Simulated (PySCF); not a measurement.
# C₄H₆Te: NMR shieldings, spin-spin couplings, relativistic core levels

Aim: compute the NMR shieldings, spin-spin couplings, relativistic core levels of C₄H₆Te (`C=CCC=[Te]`).

Programs: PySCF 2.14.0, with routines of our own; each step states its level. All values are computed. Atoms count from 0.

## (1) The system as given

11 atoms, charge 0, multiplicity 1; geometry from: GFN2-xTB.

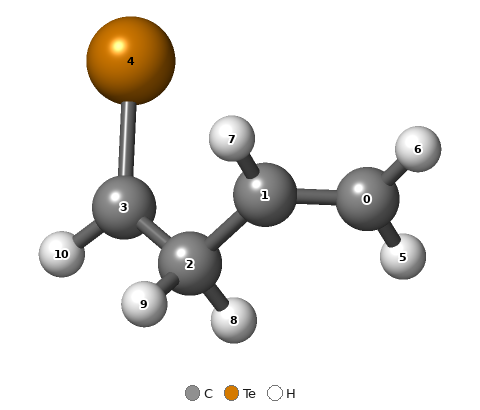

The starting geometry (carbon grey, tellurium orange, hydrogen white).

## (2) Geometry optimisation at PBE0-D3(BJ)/def2-SVP

What the job is given:

```
{"job": {"xc": "PBE0", "basis": "def2-SVP", "d3": "d3bj", "grid": 1, "maxiter": 30, "shake": 0.01, "kind": "geom"}, "charge": 0, "multiplicity": 1}
C      1.804540     0.190280     0.361320
C      0.698050    -0.478840     0.043730
C     -0.487310     0.076060    -0.707250
C     -1.695370     0.071940     0.080140
Te    -1.919270    -0.374540     1.987900
H      1.891710     1.256560     0.076700
H      2.614690    -0.223810     0.899000
H      0.626590    -1.508120     0.328790
H     -0.262920     1.114430    -0.992960
H     -0.626990    -0.503450    -1.608130
H     -2.605610     0.353670    -0.484920
```

The run is started by

```
$ OMP_NUM_THREADS=1 python heavy_run.py task.json out
```

One launch serves the whole session: the jobs run in the order shown.

Log:

```text
step   0  E = -423.68933682  max force = 0.040119
step   1  E = -423.69469726  max force = 0.006853
step   2  E = -423.69483210  max force = 0.002150
step   3  E = -423.69487731  max force = 0.003106
step   4  E = -423.69494400  max force = 0.000524
step   5  E = -423.69494960  max force = 0.000365
optimisation converged
```

Wall time 28 s (1 thread of Arm Neoverse V2, shared host); peak memory 0.47 GiB.

Relaxation path:

| step | energy from step 0 (eV) | largest force component (eV/Å) |
| --- | --- | --- |
| 0 | 0.0000 | 2.0630 |
| 1 | -0.1459 | 0.3524 |
| 2 | -0.1495 | 0.1106 |
| 3 | -0.1508 | 0.1597 |
| 4 | -0.1526 | 0.0269 |
| 5 | -0.1527 | 0.0188 |

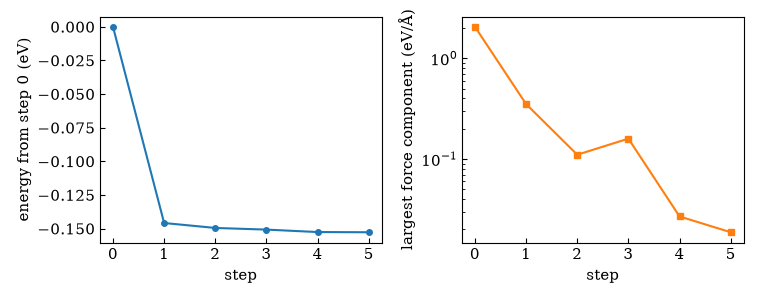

Energy and force, step by step.

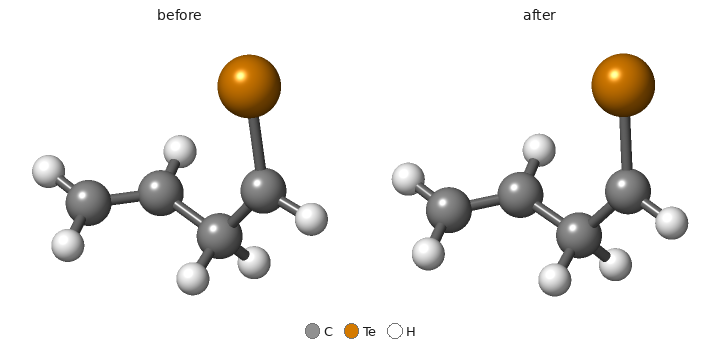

The geometry before (left) and after (right).

Close pairs (by a distance rule), those that changed most:

| bond | before (Å) | after (Å) | change (Å) |
| --- | --- | --- | --- |
| C2–C3 | 1.442 | 1.488 | +0.046 |
| C0–H6 | 1.057 | 1.093 | +0.036 |
| C2–H9 | 1.080 | 1.111 | +0.031 |
| C1–H7 | 1.070 | 1.096 | +0.026 |
| C1–C2 | 1.509 | 1.494 | -0.015 |
| C0–H5 | 1.107 | 1.095 | -0.012 |
| C3–H10 | 1.108 | 1.098 | -0.009 |
| C2–H8 | 1.100 | 1.108 | +0.008 |

The end geometry stands in the next job.

| at the end point | value |
| --- | --- |
| point group (found at 0.08 Å tolerance) | C1 |
| rotational constants (GHz, main isotopes) | 7.165, 1.217, 1.076 |
| dipole moment (D) | 1.93 |

## (3) NMR shieldings: PBE0/pcJ-1 Te:dyall-v2z, spin–orbit

What the job is given:

```
{"job": {"kind": "hnmr", "xc": "PBE0", "basis": {"default": "pcJ-1", "Te": "dyall-v2z"}, "rel": "so"}, "charge": 0, "multiplicity": 1}
C      1.855016     0.212754     0.285843
C      0.729165    -0.467028     0.073001
C     -0.468768     0.085206    -0.628079
C     -1.759753     0.066713     0.111955
Te    -2.094729    -0.532422     1.956822
H      1.964085     1.253562    -0.036286
H      2.707835    -0.242181     0.796196
H      0.647193    -1.503466     0.420525
H     -0.282681     1.126800    -0.956480
H     -0.641944    -0.467882    -1.575956
H     -2.617539     0.439644    -0.463869
```

With the program's defaults for keys left out, this is: PBE0/pcJ-1 Te:dyall-v2z GIAO NMR shielding, X2C with spin-orbit coupling, screened-nuclear two-electron part, Gaussian nuclei, gas phase.

Log:

```text
spin-free SCF
coarse grid: 43584 points
cycle   1  E = -6949.2754798761  dE =  1.295e-01  |g| = 3.736e-01  |ddm| = 2.950e+00
cycle   2  E = -6949.2268376642  dE =  4.864e-02  |g| = 5.369e-01  |ddm| = 9.496e-01
cycle   3  E = -6949.2927934184  dE = -6.596e-02  |g| = 2.193e-01  |ddm| = 7.597e-01
cycle   4  E = -6949.3058263519  dE = -1.303e-02  |g| = 6.835e-02  |ddm| = 2.828e-01
cycle   5  E = -6949.3072096882  dE = -1.383e-03  |g| = 8.849e-03  |ddm| = 8.668e-02
cycle   6  E = -6949.3072316540  dE = -2.197e-05  |g| = 4.224e-03  |ddm| = 1.533e-02
cycle   7  E = -6949.3072352585  dE = -3.604e-06  |g| = 1.234e-03  |ddm| = 3.392e-03
final grid: 91112 points
cycle   8  E = -6949.3079235468  dE = -1.544e-06  |g| = 3.817e-03  |ddm| = 4.684e-03
cycle   9  E = -6949.3079121284  dE =  1.142e-05  |g| = 6.827e-03  |ddm| = 1.003e-02
cycle  10  E = -6949.3079249899  dE = -1.286e-05  |g| = 1.598e-03  |ddm| = 8.677e-03
cycle  11  E = -6949.3079255096  dE = -5.197e-07  |g| = 9.657e-04  |ddm| = 2.156e-03
cycle  12  E = -6949.3079257521  dE = -2.425e-07  |g| = 4.891e-05  |ddm| = 7.514e-04
cycle  13  E = -6949.3079257526  dE = -5.202e-10  |g| = 6.811e-06  |ddm| = 5.511e-05
converged SCF energy = -6949.3079257526
two-component SCF
cycle   1  E = -6948.4798076639  dE = -6.948e+03  |FDS-SDF| = 1.134e+02
cycle   2  E = -6950.3945763547  dE = -1.915e+00  |FDS-SDF| = 3.738e-01
cycle   3  E = -6950.3956821856  dE = -1.106e-03  |FDS-SDF| = 1.586e-02
cycle   4  E = -6950.3959278231  dE = -2.456e-04  |FDS-SDF| = 9.732e-03
cycle   5  E = -6950.3960089959  dE = -8.117e-05  |FDS-SDF| = 5.944e-03
cycle   6  E = -6950.3960815757  dE = -7.258e-05  |FDS-SDF| = 4.619e-03
cycle   7  E = -6950.3961337693  dE = -5.219e-05  |FDS-SDF| = 2.322e-03
cycle   8  E = -6950.3961474711  dE = -1.370e-05  |FDS-SDF| = 7.241e-04
cycle   9  E = -6950.3961487640  dE = -1.293e-06  |FDS-SDF| = 4.199e-04
cycle  10  E = -6950.3961488833  dE = -1.193e-07  |FDS-SDF| = 1.451e-04
cycle  11  E = -6950.3961488980  dE = -1.467e-08  |FDS-SDF| = 2.983e-05
converged, E = -6950.3961488980

Field gradients (au) and densities at the nuclei (bohr^-3)
atom        Vxx        Vyy        Vzz        centre      nuclear mean
  0 C     -0.0686    -0.1949     0.2634        125.895        125.893
  1 C     -0.0502    -0.2352     0.2854        125.893        125.891
  2 C     -0.0089    -0.0303     0.0392        125.727        125.724
  3 C     -0.1786    -0.2840     0.4626        126.044        126.042
  4 Te     4.5205     5.3441    -9.8646     224909.873     218098.857
  5 H     -0.1377    -0.1584     0.2960          0.472          0.472
  6 H     -0.1404    -0.1587     0.2991          0.472          0.472
  7 H     -0.1327    -0.1560     0.2887          0.472          0.472
  8 H     -0.1273    -0.1427     0.2700          0.465          0.465
  9 H     -0.1278    -0.1382     0.2660          0.462          0.462
 10 H     -0.1387    -0.1466     0.2854          0.469          0.469
without picture change
  4 Te                         -10.7148                    485644.332

Core orbital energies (eV)
atom   shell        mean    spread
  4 Te 1s       -31664.749   0.000
  4 Te 2s        -4879.514   0.000
  4 Te 3s         -980.962   0.000
  4 Te 4s         -170.614   0.000
  4 Te 5s          -17.394   0.000
  4 Te 2p1/2     -4568.210   0.000
  4 Te 2p3/2     -4294.220   0.032
  4 Te 3p1/2      -852.814   0.000
  4 Te 3p3/2      -801.200   0.091
  4 Te 4p1/2      -126.016   0.000
  4 Te 4p3/2      -116.168   0.240
  4 Te 3d3/2      -575.859   0.089
  4 Te 3d5/2      -565.218   0.116
  4 Te 4d3/2       -44.600   0.312
  4 Te 4d5/2       -43.088   0.400

vertical triplet (scalar unrestricted SCF): 1.141 eV

Shielding tensors (ppm)
atom      isotropic    diamagn.    paramagn.     s11        s22        s33       span
  0 C        56.18      253.64     -197.46     -57.75      75.08     151.21     208.96
  1 C        34.10      253.77     -219.67     -91.64      35.69     158.25     249.89
  2 C        80.85      245.33     -164.48     -89.69     164.07     168.17     257.86
  3 C      -190.80      253.91     -444.71    -473.28    -124.94      25.83     499.11
  4 Te     -937.36     4968.83    -5906.19   -9014.29    2984.42    3217.79   12232.09
  5 H        25.37       30.40       -5.03      22.21      25.14      28.75       6.54
  6 H        25.63       29.16       -3.53      22.80      25.52      28.56       5.77
  7 H        23.16       30.24       -7.08      19.22      23.88      26.37       7.16
  8 H        40.12       30.13        9.99     -11.51     -10.61     142.49     154.00
  9 H        38.80       29.27        9.53     -10.41      -8.36     135.15     145.56
 10 H       -11.75       28.70      -40.45     -80.76       3.24      42.28     123.04
```

Wall time 4.5 min (1 thread of Arm Neoverse V2, shared host); peak memory 1.7 GiB.

It converged, yet the result is unsound: the reference is near a triplet instability, so Fermi-contact and spin-dipole terms are unreliable.

## (4) Spin-spin couplings: PBE0/pcJ-1 Te:dyall-v2z, spin–orbit

The job, as its differences from that of step 3:

```diff
@@ -1,2 +1,2 @@
-{"job": {"kind": "hnmr", "xc": "PBE0", "basis": {"default": "pcJ-1", "Te": "dyall-v2z"}, "rel": "so"}, "charge": 0, "multiplicity": 1}
+{"job": {"kind": "hj", "xc": "PBE0", "basis": {"default": "pcJ-1", "Te": "dyall-v2z"}, "rel": "so", "atoms": [4]}, "charge": 0, "multiplicity": 1}
 C      1.855016     0.212754     0.285843
```

Level: PBE0/pcJ-1 Te:dyall-v2z indirect spin-spin coupling, X2C with spin-orbit coupling, screened-nuclear two-electron part, Gaussian nuclei, gas phase.

Log:

```text
spin-free SCF
coarse grid: 43584 points
cycle   1  E = -6949.2754798761  dE =  1.295e-01  |g| = 3.736e-01  |ddm| = 2.950e+00
cycle   2  E = -6949.2268376642  dE =  4.864e-02  |g| = 5.369e-01  |ddm| = 9.496e-01
cycle   3  E = -6949.2927934184  dE = -6.596e-02  |g| = 2.193e-01  |ddm| = 7.597e-01
cycle   4  E = -6949.3058263519  dE = -1.303e-02  |g| = 6.835e-02  |ddm| = 2.828e-01
cycle   5  E = -6949.3072096882  dE = -1.383e-03  |g| = 8.849e-03  |ddm| = 8.668e-02
cycle   6  E = -6949.3072316540  dE = -2.197e-05  |g| = 4.224e-03  |ddm| = 1.533e-02
cycle   7  E = -6949.3072352585  dE = -3.604e-06  |g| = 1.234e-03  |ddm| = 3.392e-03
final grid: 91112 points
cycle   8  E = -6949.3079235468  dE = -1.544e-06  |g| = 3.817e-03  |ddm| = 4.684e-03
cycle   9  E = -6949.3079121284  dE =  1.142e-05  |g| = 6.827e-03  |ddm| = 1.003e-02
cycle  10  E = -6949.3079249899  dE = -1.286e-05  |g| = 1.598e-03  |ddm| = 8.677e-03
cycle  11  E = -6949.3079255096  dE = -5.197e-07  |g| = 9.657e-04  |ddm| = 2.156e-03
cycle  12  E = -6949.3079257521  dE = -2.425e-07  |g| = 4.891e-05  |ddm| = 7.514e-04
cycle  13  E = -6949.3079257526  dE = -5.202e-10  |g| = 6.811e-06  |ddm| = 5.511e-05
converged SCF energy = -6949.3079257526
two-component SCF
cycle   1  E = -6948.4798076639  dE = -6.948e+03  |FDS-SDF| = 1.134e+02
cycle   2  E = -6950.3945763547  dE = -1.915e+00  |FDS-SDF| = 3.738e-01
cycle   3  E = -6950.3956821856  dE = -1.106e-03  |FDS-SDF| = 1.586e-02
cycle   4  E = -6950.3959278231  dE = -2.456e-04  |FDS-SDF| = 9.732e-03
cycle   5  E = -6950.3960089959  dE = -8.117e-05  |FDS-SDF| = 5.944e-03
cycle   6  E = -6950.3960815757  dE = -7.258e-05  |FDS-SDF| = 4.619e-03
cycle   7  E = -6950.3961337693  dE = -5.219e-05  |FDS-SDF| = 2.322e-03
cycle   8  E = -6950.3961474711  dE = -1.370e-05  |FDS-SDF| = 7.241e-04
cycle   9  E = -6950.3961487640  dE = -1.293e-06  |FDS-SDF| = 4.199e-04
cycle  10  E = -6950.3961488833  dE = -1.193e-07  |FDS-SDF| = 1.451e-04
cycle  11  E = -6950.3961488980  dE = -1.467e-08  |FDS-SDF| = 2.983e-05
converged, E = -6950.3961488980

Indirect spin-spin couplings
  i        j     bonds      J/Hz   K/1e19 T2/J   anisotropy/Hz
  4 125Te   0  13C    4        3.31       -3.44       -11.8
  4 125Te   1  13C    3       -6.05        6.29       -24.7
  4 125Te   2  13C    2       87.03      -90.55      -195.5
  4 125Te   3  13C    1      621.78     -646.95      1005.5
  4 125Te   5   1H    5        2.33       -0.61         8.7
  4 125Te   6   1H    5       -0.61        0.16         7.3
  4 125Te   7   1H    4        8.09       -2.12       -19.0
  4 125Te   8   1H    3      -86.86       22.73       441.2
  4 125Te   9   1H    3      -82.80       21.67       431.9
  4 125Te  10   1H    2      105.29      -27.55       300.8
```

It took 3.5 min on 1 thread of Arm Neoverse V2, shared host; peak memory 1.3 GiB.

The run ended normally, but its values are not to be used for the molecule: the reference is near a triplet instability, so Fermi-contact and spin-dipole terms are unreliable.

## (5) Relativistic core levels: PBE0/pcJ-1 Te:dyall-v2z, spin–orbit

The job, as its differences from that of step 4:

```diff
@@ -1,2 +1,2 @@
-{"job": {"kind": "hj", "xc": "PBE0", "basis": {"default": "pcJ-1", "Te": "dyall-v2z"}, "rel": "so", "atoms": [4]}, "charge": 0, "multiplicity": 1}
+{"job": {"kind": "hxps", "xc": "PBE0", "basis": {"default": "pcJ-1", "Te": "dyall-v2z"}, "rel": "so", "holes": [[4, "3d"]]}, "charge": 0, "multiplicity": 1}
 C      1.855016     0.212754     0.285843
```

With the program's defaults for keys left out, this is: PBE0/pcJ-1 Te:dyall-v2z core ionisation, delta-SCF with one localised hole, X2C with spin-orbit coupling, screened-nuclear two-electron part, Gaussian nuclei, gas phase.

Log:

```text
spin-free SCF
coarse grid: 43584 points
cycle   1  E = -6949.2754798761  dE =  1.295e-01  |g| = 3.736e-01  |ddm| = 2.950e+00
cycle   2  E = -6949.2268376642  dE =  4.864e-02  |g| = 5.369e-01  |ddm| = 9.496e-01
cycle   3  E = -6949.2927934184  dE = -6.596e-02  |g| = 2.193e-01  |ddm| = 7.597e-01
cycle   4  E = -6949.3058263519  dE = -1.303e-02  |g| = 6.835e-02  |ddm| = 2.828e-01
cycle   5  E = -6949.3072096882  dE = -1.383e-03  |g| = 8.849e-03  |ddm| = 8.668e-02
cycle   6  E = -6949.3072316540  dE = -2.197e-05  |g| = 4.224e-03  |ddm| = 1.533e-02
cycle   7  E = -6949.3072352585  dE = -3.604e-06  |g| = 1.234e-03  |ddm| = 3.392e-03
final grid: 91112 points
cycle   8  E = -6949.3079235468  dE = -1.544e-06  |g| = 3.817e-03  |ddm| = 4.684e-03
cycle   9  E = -6949.3079121284  dE =  1.142e-05  |g| = 6.827e-03  |ddm| = 1.003e-02
cycle  10  E = -6949.3079249899  dE = -1.286e-05  |g| = 1.598e-03  |ddm| = 8.677e-03
cycle  11  E = -6949.3079255096  dE = -5.197e-07  |g| = 9.657e-04  |ddm| = 2.156e-03
cycle  12  E = -6949.3079257521  dE = -2.425e-07  |g| = 4.891e-05  |ddm| = 7.514e-04
cycle  13  E = -6949.3079257526  dE = -5.202e-10  |g| = 6.811e-06  |ddm| = 5.511e-05
converged SCF energy = -6949.3079257526
two-component SCF
cycle   1  E = -6948.4798076639  dE = -6.948e+03  |FDS-SDF| = 1.134e+02
cycle   2  E = -6950.3945763547  dE = -1.915e+00  |FDS-SDF| = 3.738e-01
cycle   3  E = -6950.3956821856  dE = -1.106e-03  |FDS-SDF| = 1.586e-02
cycle   4  E = -6950.3959278231  dE = -2.456e-04  |FDS-SDF| = 9.732e-03
cycle   5  E = -6950.3960089959  dE = -8.117e-05  |FDS-SDF| = 5.944e-03
cycle   6  E = -6950.3960815757  dE = -7.258e-05  |FDS-SDF| = 4.619e-03
cycle   7  E = -6950.3961337693  dE = -5.219e-05  |FDS-SDF| = 2.322e-03
cycle   8  E = -6950.3961474711  dE = -1.370e-05  |FDS-SDF| = 7.241e-04
cycle   9  E = -6950.3961487640  dE = -1.293e-06  |FDS-SDF| = 4.199e-04
cycle  10  E = -6950.3961488833  dE = -1.193e-07  |FDS-SDF| = 1.451e-04
cycle  11  E = -6950.3961488980  dE = -1.467e-08  |FDS-SDF| = 2.983e-05
converged, E = -6950.3961488980

Field gradients (au) and densities at the nuclei (bohr^-3)
atom        Vxx        Vyy        Vzz        centre      nuclear mean
  0 C     -0.0686    -0.1949     0.2634        125.895        125.893
  1 C     -0.0502    -0.2352     0.2854        125.893        125.891
  2 C     -0.0089    -0.0303     0.0392        125.727        125.724
  3 C     -0.1786    -0.2840     0.4626        126.044        126.042
  4 Te     4.5205     5.3441    -9.8646     224909.873     218098.857
  5 H     -0.1377    -0.1584     0.2960          0.472          0.472
  6 H     -0.1404    -0.1587     0.2991          0.472          0.472
  7 H     -0.1327    -0.1560     0.2887          0.472          0.472
  8 H     -0.1273    -0.1427     0.2700          0.465          0.465
  9 H     -0.1278    -0.1382     0.2660          0.462          0.462
 10 H     -0.1387    -0.1466     0.2854          0.469          0.469
without picture change
  4 Te                         -10.7148                    485644.332

Core orbital energies (eV)
atom   shell        mean    spread
  4 Te 1s       -31664.749   0.000
  4 Te 2s        -4879.514   0.000
  4 Te 3s         -980.962   0.000
  4 Te 4s         -170.614   0.000
  4 Te 5s          -17.394   0.000
  4 Te 2p1/2     -4568.210   0.000
  4 Te 2p3/2     -4294.220   0.032
  4 Te 3p1/2      -852.814   0.000
  4 Te 3p3/2      -801.200   0.091
  4 Te 4p1/2      -126.016   0.000
  4 Te 4p3/2      -116.168   0.240
  4 Te 3d3/2      -575.859   0.089
  4 Te 3d5/2      -565.218   0.116
  4 Te 4d3/2       -44.600   0.312
  4 Te 4d5/2       -43.088   0.400

hole in 3d5/2 of atom 4
cycle   1  E = -6928.5003733919  dE = -6.929e+03  |FDS-SDF| = 4.658e+00
cycle   2  E = -6928.6621835174  dE = -1.618e-01  |FDS-SDF| = 3.560e+00
cycle   3  E = -6929.1633258245  dE = -5.011e-01  |FDS-SDF| = 3.778e-01
cycle   4  E = -6929.1769102190  dE = -1.358e-02  |FDS-SDF| = 2.931e-01
cycle   5  E = -6929.2013738168  dE = -2.446e-02  |FDS-SDF| = 3.523e-02
cycle   6  E = -6929.2016541359  dE = -2.803e-04  |FDS-SDF| = 1.209e-02
cycle   7  E = -6929.2017058518  dE = -5.172e-05  |FDS-SDF| = 5.427e-03
cycle   8  E = -6929.2017182820  dE = -1.243e-05  |FDS-SDF| = 2.301e-03
cycle   9  E = -6929.2017215499  dE = -3.268e-06  |FDS-SDF| = 8.420e-04
cycle  10  E = -6929.2017225526  dE = -1.003e-06  |FDS-SDF| = 3.223e-04
cycle  11  E = -6929.2017228311  dE = -2.785e-07  |FDS-SDF| = 1.869e-04
cycle  12  E = -6929.2017229527  dE = -1.216e-07  |FDS-SDF| = 9.796e-05
cycle  13  E = -6929.2017229835  dE = -3.080e-08  |FDS-SDF| = 6.940e-05
converged, E = -6929.2017229835

Core binding energies (eV)
atom   line    delta-SCF   -orbital   splitting
  4 Te 3d5/2     576.757     565.22    10.642
```

Run time: 2.4 min. Hardware: 1 thread of Arm Neoverse V2, shared host; peak memory 1.4 GiB.

From this job:

| quantity | value |
| --- | --- |
| energy from spin-orbit coupling | -1.0882 Eh |

## (6) NMR shieldings: PBE0/pcJ-1 Te:dyall-v2z, spin-free

The job, as its differences from that of step 5:

```diff
@@ -1,2 +1,2 @@
-{"job": {"kind": "hxps", "xc": "PBE0", "basis": {"default": "pcJ-1", "Te": "dyall-v2z"}, "rel": "so", "holes": [[4, "3d"]]}, "charge": 0, "multiplicity": 1}
+{"job": {"kind": "hnmr", "xc": "PBE0", "basis": {"default": "pcJ-1", "Te": "dyall-v2z"}, "rel": "sf"}, "charge": 0, "multiplicity": 1}
 C      1.855016     0.212754     0.285843
```

Level: PBE0/pcJ-1 Te:dyall-v2z GIAO NMR shielding, spin-free X2C, Gaussian nuclei, gas phase.

Log:

```text
spin-free SCF
coarse grid: 43584 points
cycle   1  E = -6949.2754798761  dE =  1.295e-01  |g| = 3.736e-01  |ddm| = 2.950e+00
cycle   2  E = -6949.2268376642  dE =  4.864e-02  |g| = 5.369e-01  |ddm| = 9.496e-01
cycle   3  E = -6949.2927934184  dE = -6.596e-02  |g| = 2.193e-01  |ddm| = 7.597e-01
cycle   4  E = -6949.3058263519  dE = -1.303e-02  |g| = 6.835e-02  |ddm| = 2.828e-01
cycle   5  E = -6949.3072096882  dE = -1.383e-03  |g| = 8.849e-03  |ddm| = 8.668e-02
cycle   6  E = -6949.3072316540  dE = -2.197e-05  |g| = 4.224e-03  |ddm| = 1.533e-02
cycle   7  E = -6949.3072352585  dE = -3.604e-06  |g| = 1.234e-03  |ddm| = 3.392e-03
final grid: 91112 points
cycle   8  E = -6949.3079235468  dE = -1.544e-06  |g| = 3.817e-03  |ddm| = 4.684e-03
cycle   9  E = -6949.3079121284  dE =  1.142e-05  |g| = 6.827e-03  |ddm| = 1.003e-02
cycle  10  E = -6949.3079249899  dE = -1.286e-05  |g| = 1.598e-03  |ddm| = 8.677e-03
cycle  11  E = -6949.3079255096  dE = -5.197e-07  |g| = 9.657e-04  |ddm| = 2.156e-03
cycle  12  E = -6949.3079257521  dE = -2.425e-07  |g| = 4.891e-05  |ddm| = 7.514e-04
cycle  13  E = -6949.3079257526  dE = -5.202e-10  |g| = 6.811e-06  |ddm| = 5.511e-05
converged SCF energy = -6949.3079257526
check of the scalar solution
cycle   1  E = -6949.3079257526  dE = -6.949e+03  |FDS-SDF| = 6.811e-06
cycle   2  E = -6949.3079257526  dE = -6.366e-11  |FDS-SDF| = 1.039e-05
converged, E = -6949.3079257526

Field gradients (au) and densities at the nuclei (bohr^-3)
atom        Vxx        Vyy        Vzz        centre      nuclear mean
  0 C     -0.0687    -0.1949     0.2636        125.895        125.893
  1 C     -0.0494    -0.2355     0.2848        125.893        125.891
  2 C     -0.0085    -0.0311     0.0396        125.728        125.725
  3 C     -0.1906    -0.2934     0.4840        126.050        126.048
  4 Te     4.5430     5.6530   -10.1960     224746.987     217935.850
  5 H     -0.1376    -0.1584     0.2960          0.472          0.472
  6 H     -0.1403    -0.1587     0.2990          0.471          0.471
  7 H     -0.1326    -0.1561     0.2886          0.472          0.472
  8 H     -0.1272    -0.1428     0.2700          0.465          0.465
  9 H     -0.1277    -0.1382     0.2660          0.462          0.462
 10 H     -0.1392    -0.1457     0.2849          0.469          0.469
without picture change
  4 Te                         -11.0667                    485661.943

Core orbital energies (eV)
atom   shell        mean    spread
  4 Te 1s       -31666.400   0.000
  4 Te 2s        -4879.887   0.000
  4 Te 3s         -981.070   0.000
  4 Te 4s         -170.644   0.000
  4 Te 5s          -17.346   0.000
  4 Te 2p        -4381.966   0.051
  4 Te 3p         -817.786   0.147
  4 Te 4p         -119.333   0.363
  4 Te 3d         -569.521   0.133
  4 Te 4d          -43.703   0.476

Shielding tensors (ppm)
atom      isotropic    diamagn.    paramagn.     s11        s22        s33       span
  0 C        57.42      254.57     -197.15     -56.55      73.50     155.30     211.85
  1 C        37.29      254.71     -217.43     -88.65      43.24     157.27     245.93
  2 C       116.47      246.35     -129.88      79.03     132.09     138.29      59.26
  3 C      -152.18      255.12     -407.30    -432.02    -179.54     155.03     587.05
  4 Te    -1838.45     5417.71    -7256.16   -8517.72    -458.21    3460.57   11978.29
  5 H        25.97       30.41       -4.45      22.59      25.35      29.97       7.38
  6 H        25.77       29.16       -3.38      22.62      25.11      29.59       6.98
  7 H        24.68       30.25       -5.58      21.89      24.11      28.04       6.15
  8 H        27.14       30.14       -3.00      24.17      27.52      29.71       5.54
  9 H        26.60       29.28       -2.68      23.58      25.76      30.47       6.89
 10 H        17.71       28.68      -10.96       5.62      18.55      28.97      23.35
```

Run time: 60 s. Hardware: 1 thread of Arm Neoverse V2, shared host; peak memory 1.4 GiB.

[end of part 1 of 2]
